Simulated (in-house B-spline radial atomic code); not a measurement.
U⁷⁷⁺ (Z = 92, 15 electrons); electrons: [Ne] 3s2 3p3 (high spin). The calculation used an in-house B-spline radial code at this level: scalar-relativistic (spin-free one-electron X2C) SCAN, spin-polarised, spherical fractional occupations, Fermi nucleus, basis-set limit. Radial functions and radii carry no picture-change correction.

```
Z = 92
electrons = 15.0
configuration = [Ne] 3s2 3p3
hamiltonian = x2c
method = scan,scan
spin_polarised = True
nucleus = fermi
rms_radius = 5.8571
mass_number = 238
atomic_mass = 238.050786936
speed_of_light = 137.035999084
```

Wanted: the number of electrons inside radius r (solid) and the radial density 4πr²ρ (dashed).

The count levels off at 15 electrons. Half of them lie within 0.0571 bohr, 90 % within 0.163 bohr and 99 % within 0.242 bohr. The radial density has minima at 0.018 and 0.10 bohr, where the count stands at 2.0 and 10.7; these part the shells that the density resolves.

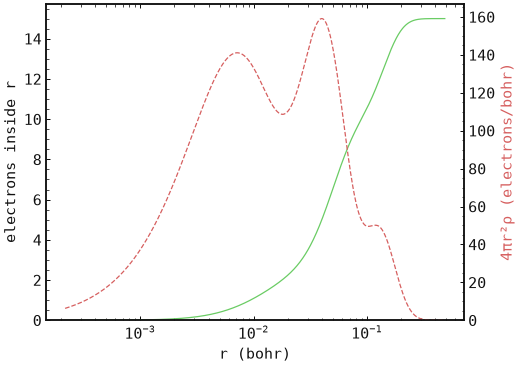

Time and hardware: the run behind this took 0.23 s of wall time on one thread (processor not recorded).
